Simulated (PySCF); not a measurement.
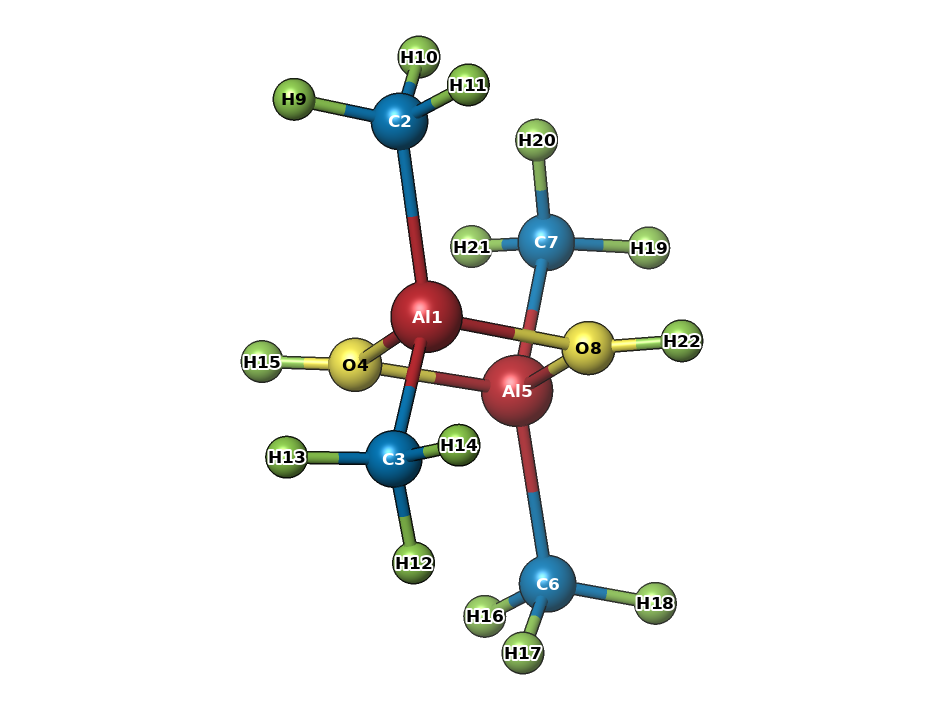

The computed structure is the end point of a PBE0-D3(BJ)/def2-SVP optimisation. No frequency run is at hand to confirm it as a minimum. Method: delta-SCF UKS SCAN, pcX-2 on the ionised atom (unc-x2c-TZVPall on a metal), pcseg-1 elsewhere, spin-free X2C (PySCF 2.14.0).

Give the core-electron binding energies (to vacuum; p and d levels without spin–orbit splitting) of Al1 1s, Al1 2p, C2 1s, O4 1s.

```tsv
atom	level	binding energy (eV)
Al1	1s	1566.2
Al1	2p	79.8
C2	1s	289.2
O4	1s	538.9
```

Run time: the PySCF run behind this (22 atoms in its input) needed 36 s (wall time) on 2 threads of Intel Xeon at 2.6 GHz, with a peak memory of 1 GiB. The host was shared with other jobs.
